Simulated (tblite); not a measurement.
# C2H4BClO (SMILES O=CCBCl): GFN2-xTB

Aim: a structure relaxation of C2H4BClO. The job is set up through a Python script.

Program for the calculation: tblite 0.8.0.

31 further runs of the same task are left out: 31 set aside as unsound or not needed.

## (1) The molecule

C2H4BClO has 9 atoms, charge 0, and is taken as a singlet. SMILES: `O=CCBCl`. Geometry: relaxed at GFN2-xTB. This is one conformer, not always the lowest. The run starts from this shape.

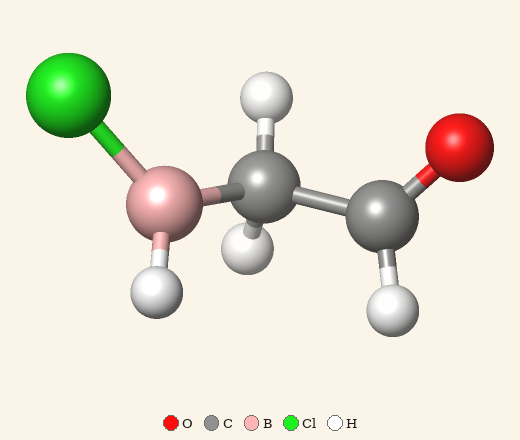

The structure, seen from a chosen angle (oxygen red, carbon grey, boron pink, chlorine green, hydrogen white).

## (2) A structure relaxation at GFN2-xTB

Contents of geom.xyz:

```xyz
9

O     -2.249570     0.231980     0.313740
C     -1.244960    -0.410660     0.207600
C      0.129450     0.067630     0.573650
B      1.027030     0.234910    -0.730470
Cl     1.845740     1.677680    -1.010130
H     -1.262280    -1.438880    -0.201100
H      0.580190    -0.708590     1.196950
H      0.045320     0.985940     1.155720
H      1.129090    -0.640000    -1.505940
```

Contents of script.py:

```python
import json
import numpy as np
from tblite.interface import Calculator
from tblite.interface import symbols_to_numbers
from scipy.optimize import minimize

symbols = list(map(str, np.loadtxt("geom.xyz", skiprows=2, usecols=0, dtype=str, ndmin=1)))
numbers = np.array(symbols_to_numbers(symbols))
positions = np.loadtxt("geom.xyz", skiprows=2, usecols=(1, 2, 3), ndmin=2) / 0.52917721

calculator = Calculator("GFN2-xTB", numbers, positions, charge=0, uhf=0)
calculator.set("verbosity", 0)
calculator.set("accuracy", 0.01)
last, frames, energies, grads = [None], [], [], []

def fun(x):
    calculator.update(x.reshape(-1, 3))
    last[0] = calculator.singlepoint(last[0])
    return float(last[0].get('energy')), last[0].get('gradient').ravel()

def show(x):
    e, g = fun(x)
    frames.append(x.reshape(-1, 3).tolist())
    energies.append(e)
    grads.append(g.reshape(-1, 3).tolist())
    print(f"{len(energies) - 1:4d} {e:16.9f} {np.abs(g).max():12.3e} {np.linalg.norm(g):12.3e}")

print("step      energy/Eh       max grad     grad norm")
show(positions.ravel())
opt = minimize(fun, positions.ravel(), jac=True, method="BFGS", callback=show, options={"gtol": 3e-05, "maxiter": 500})
print("converged:", opt.success, "-", opt.message)
fun(opt.x)
wfn = last[0]
final = opt.x.reshape(-1, 3)
print("final geometry (angstrom)")
for s, p in zip(symbols, final * 0.529177210903):
    print(f"{s:<2} {p[0]:12.6f} {p[1]:12.6f} {p[2]:12.6f}")
print(f"Energy: {wfn.get('energy') * 627.5095:.8f} kcal/mol")
eps = np.atleast_2d(wfn.get("orbital-energies")) * 27.211386
occ = np.atleast_2d(wfn.get("orbital-occupations"))
filled = occ.sum(axis=0) if eps.shape[0] == 1 else occ[0]
homo = np.nonzero(filled > 0.5)[0].max()
print(f"HOMO {eps[0, homo]:.4f} eV")
if homo + 1 < eps.shape[1]:
    print(f"LUMO {eps[0, homo + 1]:.4f} eV, gap {eps[0, homo + 1] - eps[0, homo]:.4f} eV")
mu = wfn.get("dipole") * 2.541746
print(f"|mu|: {np.linalg.norm(mu):.4f} D, components " + " ".join(f"{c:.4f}" for c in mu))
q = wfn.get("charges")
print("Charges:", " ".join(f"{s}{i + 1}={c:+.4f}" for i, (s, c) in enumerate(zip(symbols, q))))
out = {k: np.asarray(wfn.get(k)).tolist() for k in ("energy", "gradient", "charges", "dipole", "orbital-energies", "orbital-occupations")}
out.update(symbols=symbols, positions=(positions * 0.529177210903).tolist(), final=final.tolist(), frames=frames, step_energies=energies, grads=grads, success=bool(opt.success))
json.dump(out, open("results.json", "w"))
```

Launch:

```
$ python script.py
```

Log:

```text
step      energy/Eh       max grad     grad norm
   0    -16.172260010    4.285e-04    8.296e-04
   1    -16.172260576    2.976e-04    5.687e-04
   2    -16.172261184    2.055e-04    3.935e-04
   3    -16.172261331    1.532e-04    3.551e-04
   4    -16.172261551    1.424e-04    3.167e-04
   5    -16.172261757    1.503e-04    3.387e-04
   6    -16.172261947    1.585e-04    3.874e-04
   7    -16.172262260    1.765e-04    4.638e-04
   8    -16.172262758    2.357e-04    5.641e-04
   9    -16.172263471    3.392e-04    6.622e-04
  10    -16.172264128    3.513e-04    6.456e-04
  11    -16.172264856    2.625e-04    5.732e-04
  12    -16.172265419    2.430e-04    5.566e-04
  13    -16.172266012    2.525e-04    6.031e-04
  14    -16.172266705    2.535e-04    6.555e-04
  15    -16.172267485    2.475e-04    6.485e-04
  16    -16.172268184    2.256e-04    5.870e-04
  17    -16.172268776    2.958e-04    5.661e-04
  18    -16.172269388    3.068e-04    6.162e-04
  19    -16.172270154    2.780e-04    6.746e-04
  20    -16.172270959    2.639e-04    6.222e-04
  21    -16.172271518    1.766e-04    4.487e-04
  22    -16.172271791    1.135e-04    3.219e-04
  23    -16.172271949    1.325e-04    2.776e-04
  24    -16.172272078    1.145e-04    2.402e-04
  25    -16.172272164    6.853e-05    1.739e-04
  26    -16.172272204    6.082e-05    1.241e-04
  27    -16.172272228    4.992e-05    1.181e-04
  28    -16.172272258    6.080e-05    1.381e-04
  29    -16.172272300    7.490e-05    1.621e-04
  30    -16.172272347    5.838e-05    1.595e-04
  31    -16.172272386    5.678e-05    1.381e-04
  32    -16.172272419    5.399e-05    1.352e-04
  33    -16.172272456    8.302e-05    1.567e-04
  34    -16.172272507    1.095e-04    1.843e-04
  35    -16.172272569    1.017e-04    1.932e-04
  36    -16.172272633    7.515e-05    1.837e-04
  37    -16.172272692    7.592e-05    1.797e-04
  38    -16.172272752    7.270e-05    1.839e-04
  39    -16.172272810    7.521e-05    1.772e-04
  40    -16.172272861    6.897e-05    1.617e-04
  41    -16.172272907    6.704e-05    1.667e-04
  42    -16.172272967    7.949e-05    2.041e-04
  43    -16.172273058    1.053e-04    2.602e-04
  44    -16.172273189    1.054e-04    2.988e-04
  45    -16.172273339    9.477e-05    2.948e-04
  46    -16.172273489    1.006e-04    2.839e-04
  47    -16.172273644    1.345e-04    3.042e-04
  48    -16.172273820    1.303e-04    3.242e-04
  49    -16.172273986    1.119e-04    2.782e-04
  50    -16.172274087    6.744e-05    1.896e-04
  51    -16.172274138    6.665e-05    1.617e-04
  52    -16.172274189    7.887e-05    1.912e-04
  53    -16.172274271    1.176e-04    2.489e-04
  54    -16.172274399    1.367e-04    2.968e-04
  55    -16.172274561    1.432e-04    2.795e-04
  56    -16.172274654    1.091e-04    1.973e-04
  57    -16.172274713    6.321e-05    1.595e-04
  58    -16.172274760    7.276e-05    1.862e-04
  59    -16.172274836    1.011e-04    2.375e-04
  60    -16.172274959    1.232e-04    2.844e-04
  61    -16.172275129    1.146e-04    2.846e-04
  62    -16.172275232    8.765e-05    2.156e-04
  63    -16.172275303    7.514e-05    1.683e-04
  64    -16.172275353    9.192e-05    1.797e-04
  65    -16.172275422    9.691e-05    2.028e-04
  66    -16.172275495    6.739e-05    1.800e-04
  67    -16.172275540    4.177e-05    1.025e-04
  68    -16.172275554    2.812e-05    5.943e-05
converged: True - Optimization terminated successfully.
final geometry (angstrom)
O     -2.251179     0.221969     0.292728
C     -1.244440    -0.421479     0.212148
C      0.125425     0.072752     0.570371
B      1.020308     0.242295    -0.735939
Cl     1.892528     1.659333    -0.979079
H     -1.255955    -1.461471    -0.168338
H      0.590302    -0.692927     1.196564
H      0.035703     0.994336     1.146336
H      1.087318    -0.614798    -1.534770
Energy: -10148.25654678 kcal/mol
HOMO -11.1892 eV
LUMO -7.6687 eV, gap 3.5205 eV
|mu|: 2.9414 D, components 2.2623 -1.8446 0.3622
Charges: O1=-0.3199 C2=+0.2149 C3=-0.1704 B4=+0.3228 Cl5=-0.1673 H6=+0.0179 H7=+0.0857 H8=+0.0794 H9=-0.0631
```

Wall time 2 s (1 thread of Intel Xeon at 2.50GHz (Skylake/Cascade Lake), shared host).

Steps, from the record of the run:

```
step  energy from the first frame kept (eV)  largest force (eV/Å)
   0                                 0.0000                0.0234
   3                                 0.0000                0.0095
   6                                -0.0001                0.0102
   9                                -0.0001                0.0229
  12                                -0.0001                0.0138
  15                                -0.0002                0.0159
  18                                -0.0003                0.0168
  21                                -0.0003                0.0101
  24                                -0.0003                0.0069
  27                                -0.0003                0.0031
  30                                -0.0003                0.0037
  33                                -0.0003                0.0043
  36                                -0.0003                0.0044
  39                                -0.0003                0.0042
  42                                -0.0004                0.0047
  45                                -0.0004                0.0062
  48                                -0.0004                0.0094
  51                                -0.0004                0.0046
  54                                -0.0004                0.0085
  57                                -0.0004                0.0048
  60                                -0.0004                0.0071
  63                                -0.0004                0.0048
  66                                -0.0004                0.0045
  68                                -0.0004                0.0018
```

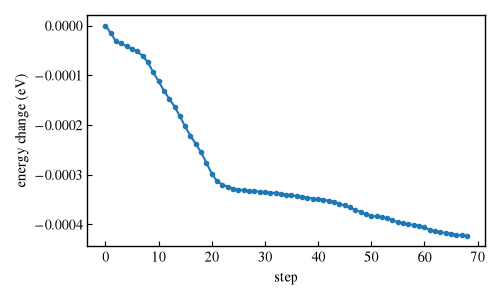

Energy along the run.

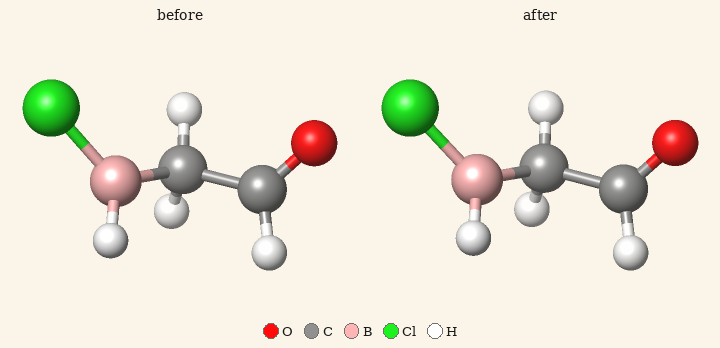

Before and after, at one scale.

After the run. Bond lengths: O1–C2 1.198 Å, C2–C3 1.500 Å, C3–B4 1.592 Å, B4–Cl5 1.682 Å, C2–H6 1.107 Å, C3–H7 1.093 Å, C3–H8 1.090 Å, B4–H9 1.174 Å. Some angles: O1–C2–C3 125.1°, C2–C3–B4 110.6°, C3–B4–Cl5 120.0°, O1–C2–H6 121.3°, C3–C2–H6 113.6°, C2–C3–H7 107.1°, C2–C3–H8 109.2°, B4–C3–H7 107.8°, B4–C3–H8 112.9°, C3–B4–H9 120.8°.

## (3) Outcome

At GFN2-xTB:

```
               quantity         value
total energy at the end  -16.17228 Eh
          dipole moment        2.94 D
            HOMO energy     -11.19 eV
            LUMO energy      -7.67 eV
          HOMO–LUMO gap       3.52 eV
```

**Reading.** At the final geometry: Bond lengths: O1–C2 1.198 Å, C2–C3 1.500 Å, C3–B4 1.592 Å, B4–Cl5 1.682 Å, C2–H6 1.107 Å, C3–H7 1.093 Å, C3–H8 1.090 Å, B4–H9 1.174 Å. Some angles: O1–C2–C3 125.1°, C2–C3–B4 110.6°, C3–B4–Cl5 120.0°, O1–C2–H6 121.3°, C3–C2–H6 113.6°, C2–C3–H7 107.1°, C2–C3–H8 109.2°, B4–C3–H7 107.8°, B4–C3–H8 112.9°, C3–B4–H9 120.8°. The optimisation took 68 steps and changed the energy by -0.000 eV.
